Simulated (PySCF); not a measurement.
**NMR shielding calculation, with input and output: C6H14GeO2**

C6H14GeO2, SMILES CC(=O)OCCC[CH2][GeH3], computed with GIAO PBE0/6-31G* NMR shielding, non-relativistic, gas phase (PySCF 2.14.0).

The geometry comes from this level: GFN2-xTB. Figures and captions count atoms from 1; the log counts them from 0 in places.

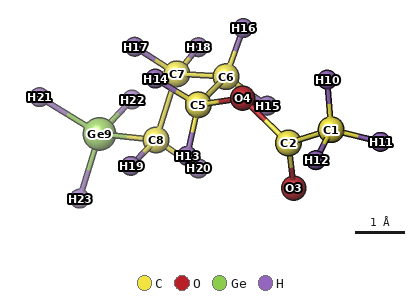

Fig. 1: The input geometry (ball-and-stick view, seen at a tilt; atoms are numbered from 1 in the order of the input). Sticks mark near contacts. Bond lengths as drawn: C–C 1.51 to 1.53 Å, C–Ge 1.97 Å, C–H 1.09 Å, C–O 1.20 to 1.43 Å and Ge–H 1.49 to 1.50 Å.

Summary

- outcome: converged
- total energy: −2463.518571 hartree
- HOMO: −7.63 eV
- LUMO: 0.73 eV
- dipole moment: 1.81 D
- isotropic shielding, C: 35.7 to 184.4 ppm
- isotropic shielding, O: −50.5 to 142.3 ppm
- isotropic shielding, Ge: 1715.3 ppm
- isotropic shielding, H: 27.3 to 31.5 ppm
- hardware: 1 CPU thread, shared host
- wall time: 32 s
- peak memory: 0.91 GiB

Spin–orbit coupling is left out, which matters for the heavy atoms.

Input
```
{"job": {"xc": "PBE0", "basis": "6-31G*", "kind": "nmr", "pop": false}, "charge": 0, "multiplicity": 1}
C     -4.319766     0.022977    -0.460602
C     -2.834244    -0.111363    -0.670234
O     -2.301650    -0.978201    -1.311103
O     -2.174878     0.881928    -0.063632
C     -0.752070     0.885736    -0.182438
C     -0.114055    -0.032606     0.857888
C      1.407518     0.092254     0.902909
C      2.092448    -0.410553    -0.363054
Ge     4.056649    -0.399449    -0.187116
H     -4.522722     0.656235     0.396883
H     -4.758201    -0.961911    -0.327354
H     -4.757026     0.472816    -1.349948
H     -0.485167     0.567315    -1.194595
H     -0.451259     1.923842    -0.023633
H     -0.393235    -1.063926     0.631503
H     -0.527593     0.224722     1.836323
H      1.680643     1.136836     1.076437
H      1.770898    -0.486192     1.756845
H      1.811799     0.207376    -1.216747
H      1.757003    -1.425820    -0.583055
H      4.572192     0.980807     0.069907
H      4.503026    -1.248033     0.960116
H      4.734937    -0.907803    -1.417964
```

The first line tells a small driver script what to run in PySCF; the rest is the geometry in Å.

Run as:
```bash
OMP_NUM_THREADS=1 python <driver script> task.json out
```

What the program printed
```
coarse grid: 83464 points
cycle   1  E = -2463.3403328465  dE =  4.820e-01  |g| = 9.664e-01  |ddm| = 4.254e+00
cycle   2  E = -2463.0336030599  dE =  3.067e-01  |g| = 1.596e+00  |ddm| = 1.889e+00
cycle   3  E = -2463.5000696583  dE = -4.665e-01  |g| = 3.041e-01  |ddm| = 1.354e+00
cycle   4  E = -2463.5174622153  dE = -1.739e-02  |g| = 7.399e-02  |ddm| = 2.789e-01
cycle   5  E = -2463.5183315458  dE = -8.693e-04  |g| = 2.701e-02  |ddm| = 6.232e-02
cycle   6  E = -2463.5184771962  dE = -1.457e-04  |g| = 4.830e-03  |ddm| = 2.178e-02
cycle   7  E = -2463.5184818142  dE = -4.618e-06  |g| = 1.482e-03  |ddm| = 5.529e-03
final grid: 177912 points
cycle   8  E = -2463.5185699237  dE =  3.147e-07  |g| = 2.036e-03  |ddm| = 3.626e-03
cycle   9  E = -2463.5185686176  dE =  1.306e-06  |g| = 3.296e-03  |ddm| = 4.206e-03
cycle  10  E = -2463.5185707421  dE = -2.125e-06  |g| = 5.019e-04  |ddm| = 2.635e-03
cycle  11  E = -2463.5185707948  dE = -5.277e-08  |g| = 5.422e-05  |ddm| = 4.322e-04
cycle  12  E = -2463.5185707955  dE = -6.503e-10  |g| = 8.372e-06  |ddm| = 4.696e-05
```

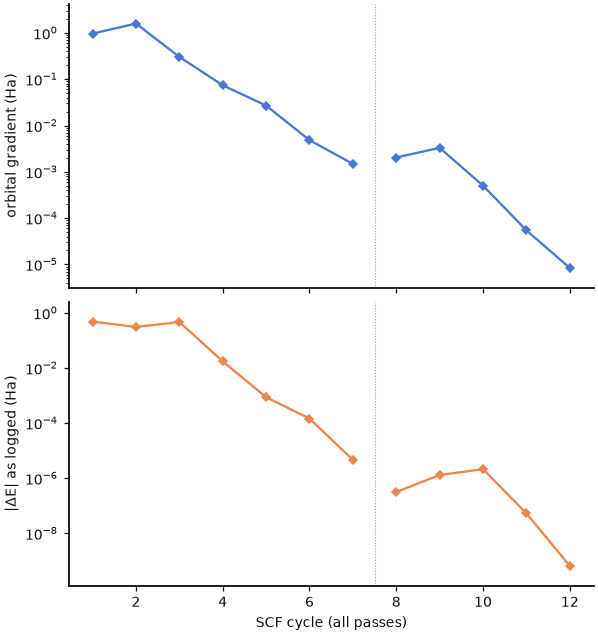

Fig. 2: Convergence of the self-consistent field: orbital gradient and size of the energy change against the SCF cycle. The dotted line marks the change from a coarse to the final integration grid. The first 7 cycles use a coarse grid, the final grid takes over at cycle 8, and the field converges after 12 cycles in all.

```
converged SCF energy = -2463.5185707955

GIAO shielding tensors (ppm)
atom      isotropic    diamagn.    paramagn.     s11        s22        s33       span
  0 C      175.090     252.002     -76.912    155.286    168.674    201.309     46.023
  1 C       35.684     243.700    -208.017    -53.332     69.183     91.201    144.533
  2 O      -50.475     403.631    -454.106   -314.243   -170.017    332.835    647.077
  3 O      142.300     399.185    -256.886    -18.948    216.766    229.080    248.028
  4 C      133.660     250.563    -116.903     94.547    132.788    173.645     79.098
  5 C      164.211     248.480     -84.268    146.501    161.737    184.396     37.895
  6 C      170.081     244.776     -74.695    159.159    166.733    184.352     25.194
  7 C      184.353     247.436     -63.083    171.466    184.598    196.995     25.530
  8 Ge    1715.320    2757.995   -1042.675   1652.137   1669.459   1824.363    172.226
  9 H       30.633      29.099       1.534     26.179     31.071     34.649      8.470
 10 H       30.595      27.395       3.201     26.973     29.181     35.632      8.659
 11 H       30.365      26.763       3.602     27.545     28.354     35.197      7.652
 12 H       27.271      34.135      -6.864     22.281     28.246     31.286      9.006
 13 H       28.894      33.112      -4.218     23.352     31.113     32.217      8.864
 14 H       30.281      34.132      -3.851     26.171     31.399     33.273      7.101
 15 H       30.738      33.111      -2.373     25.464     30.731     36.018     10.554
 16 H       30.879      32.500      -1.621     25.160     32.299     35.179     10.019
 17 H       30.603      32.102      -1.499     23.816     32.397     35.596     11.780
 18 H       31.387      32.217      -0.830     24.670     32.514     36.976     12.306
 19 H       31.495      31.742      -0.247     25.384     31.848     37.253     11.869
 20 H       28.912      29.080      -0.168     22.059     24.172     40.506     18.448
 21 H       28.912      28.988      -0.076     22.148     24.013     40.576     18.428
 22 H       28.670      28.349       0.321     21.632     23.217     41.161     19.529
```

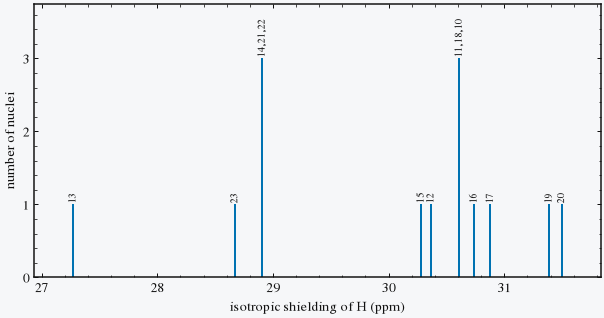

Fig. 3: Isotropic shieldings of the hydrogen nuclei in this fixed geometry, labelled by atom number; shielding grows to the right, so chemical shift grows to the left. The least shielded is H13 (27.3 ppm), the most shielded H20 (31.5 ppm).

Hardware used: one thread of Arm Neoverse V1. The machine was shared with other jobs.
